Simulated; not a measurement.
**Single-point calculation of SiNHClF$_{2}$**

SiNHClF$_{2}$, multiplicity 2, computed with CAM-B3LYP/cc-pVDZ, UKS.

A bond length was changed on purpose from its optimised value.

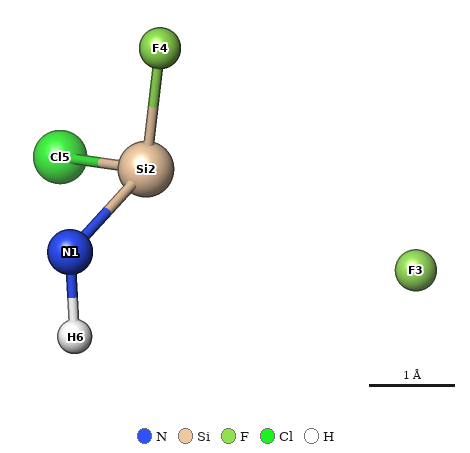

Fig. 1: The input geometry (ball-and-stick view, seen at a tilt; atoms are numbered from 1 in the order of the input). Sticks are drawn by distance; a stretched bond gets none, so the picture shows separate pieces. Bond lengths as drawn: Cl–Si 2.02 Å, F–Si 1.57 Å, H–N 1.02 Å and N–Si 1.72 Å.

The input
```yaml
crystal:
  periodic: [false, false, false]
  atoms:
    - {symbol: N, position_ang: [1.285917, 2.044911, 1.375437]}
    - {symbol: Si, position_ang: [1.356417, 1.250111, -0.150163]}
    - {symbol: F, position_ang: [-0.800000, -1.460700, -0.382700]}
    - {symbol: F, position_ang: [2.808017, 0.689911, -0.369063]}
    - {symbol: Cl, position_ang: [0.933817, 2.586311, -1.602063]}
    - {symbol: H, position_ang: [0.338917, 2.218411, 1.716537]}
basis:
  gaussian:
    orbitals: cc-pVDZ
magnetization:
  spin_polarized: true
  initial_magnetization: 1
hamiltonian:
  xc: {name: CAM-B3LYP}
accuracy: high
output:
  orbitals: {seedname: orbitals}
```

Hardware: 1 thread of Arm Neoverse V2, 24 GiB of memory available, shared host.

Launch command:
```bash
dft run job.yaml --threads 1 --pin off --max-ram 2610MiB --events-out events.jsonl --progress --plain --runs-dir runs
```

Log
```
Functional definition: CAM-B3LYP
  name "CAM-B3LYP"
  parameter alpha = 0.19
  parameter beta = 0.46
  parameter omega = 0.33/bohr
  parameter ac = 0.81
  exchange = (1 - alpha - beta)*b88_x + beta*b88_x_sr(omega) + alpha*exact_x + beta*exact_x_lr(omega)
  correlation = (1 - ac)*vwn5_c + ac*lyp_c
1746 factors; integrals over basis functions are off by at most 3.3e-9 eV
394 factors; integrals over basis functions are off by at most 1.5e-9 eV
mean field evaluation 1: about -27325.0690 eV, gradient 4.6e1 eV
mean field evaluation 2: about -26995.9437 eV, gradient 1.3e2 eV
mean field evaluation 4: about -27330.0454 eV, gradient 3.0e1 eV
mean field evaluation 8: about -27333.4173 eV, gradient 2.0e1 eV
mean field evaluation 16: about -27336.3247 eV, gradient 3.1e-2 eV
mean field evaluation 32: about -27336.2035 eV, gradient 4.4e0 eV
mean field evaluation 64: about -27336.1278 eV, gradient 1.1e0 eV
mean field -27336.32491712 eV, -1004.5914114777 hartree, gradient 1.5e-8 eV, S^2 1.243751; 8 other end points of the search recorded, 0 dependent functions left out
reference -27336.32493536 eV, -1004.5914121479 hartree; 29, 28 occupied and 54, 55 virtual orbitals, 1746 factors
Total energy: -27336.32493536 eV, -1004.5914121479 hartree
```

Summary

```csv
quantity,value
outcome,converged
total energy,−1004.591412 hartree
basis functions,83
⟨S²⟩,1.244
SCF solution under orbital rotations,stable
HOMO (either spin),−8.55 eV
LUMO (either spin),−4.58 eV
wall time,83 s
peak memory,0.5 GiB
```

Notes

⟨S²⟩ is 1.24 against 0.75 for a pure state: the solution is spin-contaminated.
